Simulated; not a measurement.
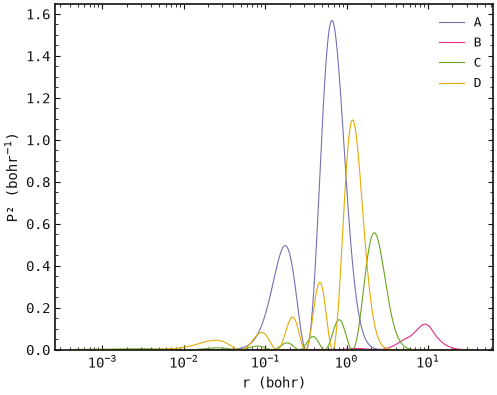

A free Mt atom in the configuration [Rn] 5f14 6d6 7s2 7d1 (open shells shared over both j by 2j + 1). All numbers are computed, not measured: Dirac Kohn-Sham, OLYP, spin-unpolarised, spherical densities, point nucleus (the in-house radial solver).

The plot shows the radial probability densities P² (large components) of 6p3/2, 7d3/2, 7s and 5f7/2.

Which curve belongs to which orbital?

Answer. A is 5f7/2; B is 7d3/2; C is 7s; D is 6p3/2. 5f7/2: outer maximum at 0.662 bohr, ⟨r⟩ = 0.785 bohr, 1 node, eigenvalue −54.8 eV; 6p3/2: outer maximum at 1.19 bohr, ⟨r⟩ = 1.32 bohr, 4 nodes, eigenvalue −50.9 eV; 7s: outer maximum at 2.19 bohr, ⟨r⟩ = 2.51 bohr, 6 nodes, eigenvalue −13.3 eV; 7d3/2: outer maximum at 9.36 bohr, ⟨r⟩ = 10.4 bohr, 4 nodes, eigenvalue −0.622 eV.

Time and hardware: the run behind this took 0.48 s of wall time on one thread (processor not recorded).
